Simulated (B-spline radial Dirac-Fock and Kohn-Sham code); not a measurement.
Atomic Fl. Method: Dirac partial waves in the static Dirac–Fock field, no polarisation or annihilation (computed with a B-spline radial code).

Before looking at the plot, say what to expect. Its caption: Integrated elastic and transport cross sections for positrons against energy.

The elastic and first transport cross sections are 24.1 and 5.03 bohr² at 125 eV, 3.19 and 0.0657 bohr² at 16.6 keV and 0.983 and 0.00335 bohr² at 146 keV. Their ratio rises overall from 4.8 to 290 as the scattering turns forward. The model is rough under about 200 eV.

The result:

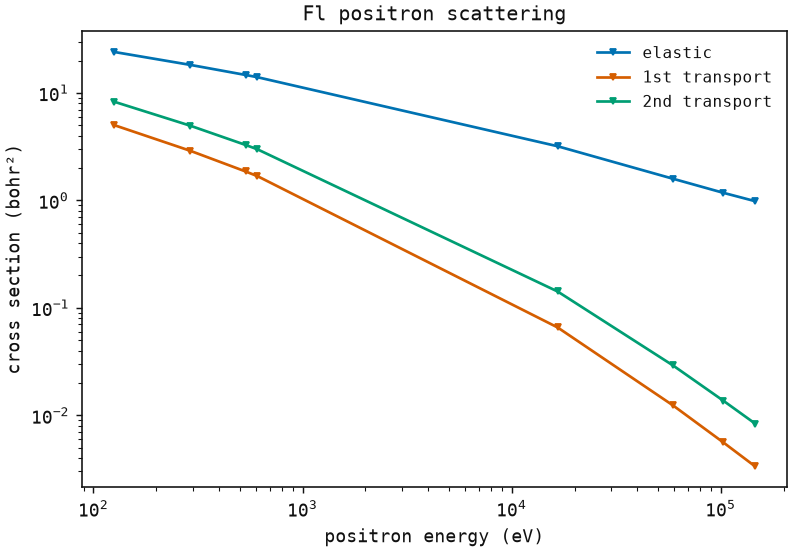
